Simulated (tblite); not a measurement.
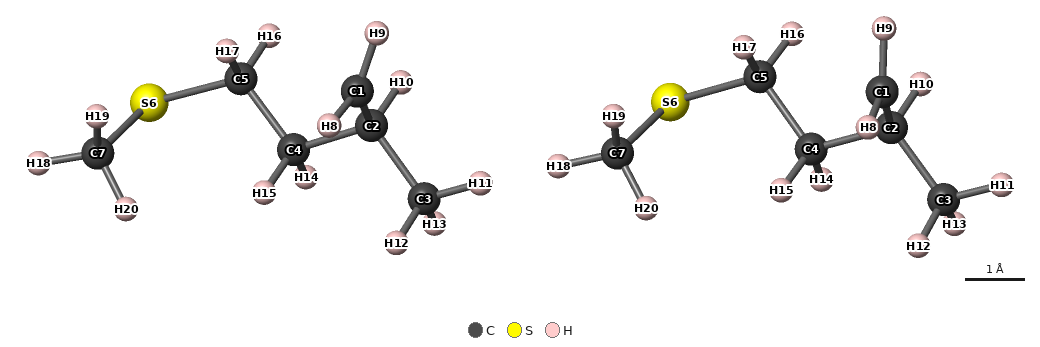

Two geometries of C6H13S (multiplicity 2), drawn at one scale. One is the start of a relaxation, the other its converged end. Style: ball-and-stick. Shown from a free direction.

These are results of GFN2-xTB geometry optimisation, gas phase (tblite 0.8.0), not measurements. 

### Which one is relaxed?

The left one is the relaxed one. The energy falls by 6.00 kJ/mol in 89 geometry steps. The largest move after the best rigid fit is that of H8, 0.35 Å. Largest moves by element: H 0.35 Å, C 0.09 Å, S 0.04 Å. Near-neighbour distances that change, for instance: C2–C3 1.517 → 1.540 Å, C4–C5 1.536 → 1.519 Å, C2–H10 1.112 → 1.095 Å, C1–C2 1.489 → 1.474 Å. Among the angles between lasting bonds that change: S6–C5–H16 107.4° → 104.8°, S6–C7–H18 108.7° → 106.5°.

Run time: the GFN2-xTB geometry optimisation behind this (20 atoms in its input) needed 0.61 s of wall time on one thread of AMD EPYC 7R43, with a peak memory of 0.18 GiB. The host was shared with other jobs, which can slow a run.
